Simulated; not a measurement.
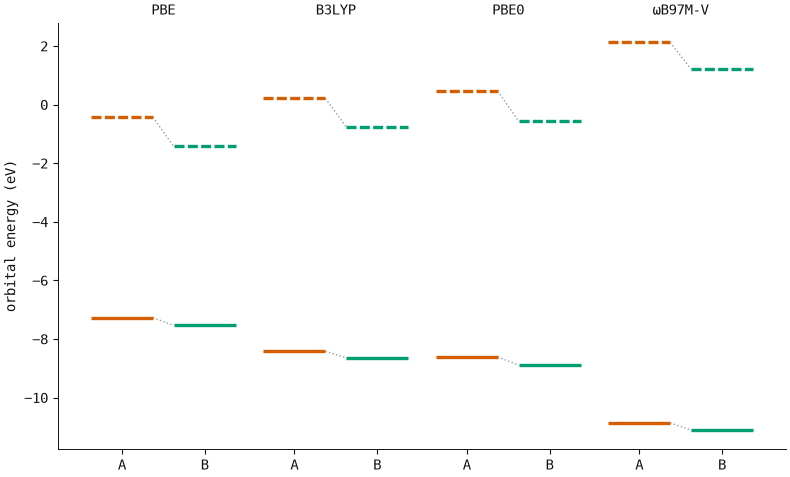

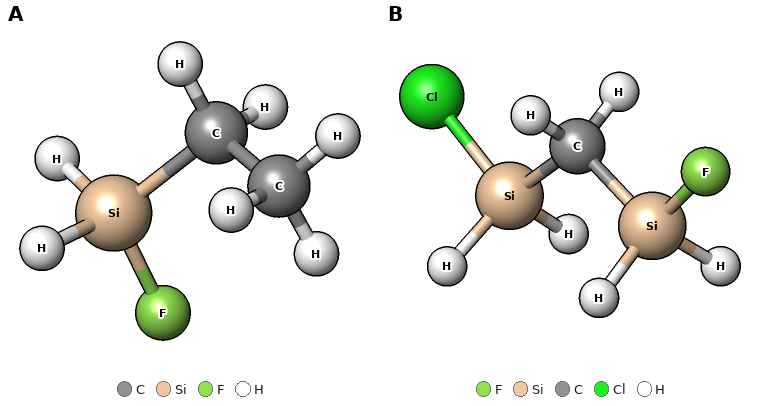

One change: A, C₂H₇FSi (SMILES CC[SiH2]F), becomes B, CH₆ClFSi₂ (SMILES F[SiH2]C[SiH2]Cl). CH₃ on C is replaced by SiH₂Cl (bound through Si). HOMO (solid) and LUMO (dashed) computed in def2-TZVPP at PBE0-D4/def2-TZVP geometries, both minima by their frequencies, gas phase. Empty levels above zero depend strongly on the basis.

**What does the change do to HOMO and LUMO?**

PBE: the HOMO falls by 0.27 eV, the LUMO falls by 1.00 eV, and the separation goes from 6.84 to 6.11 eV. B3LYP: the HOMO falls by 0.21 eV, the LUMO falls by 0.96 eV, and the separation goes from 8.63 to 7.88 eV. PBE0: the HOMO falls by 0.28 eV, the LUMO falls by 1.02 eV, and the separation goes from 9.07 to 8.33 eV. ωB97M-V: the HOMO falls by 0.24 eV, the LUMO falls by 0.91 eV, and the separation goes from 12.99 to 12.32 eV.

**Do the functionals agree on the effect?**

They agree on the direction for both levels; the HOMO shift lies between −0.28 and −0.21 eV and the LUMO shift between −1.02 and −0.91 eV, while the separations themselves differ by up to 6.2 eV between functionals.

Caveats: one conformer of each flexible molecule.
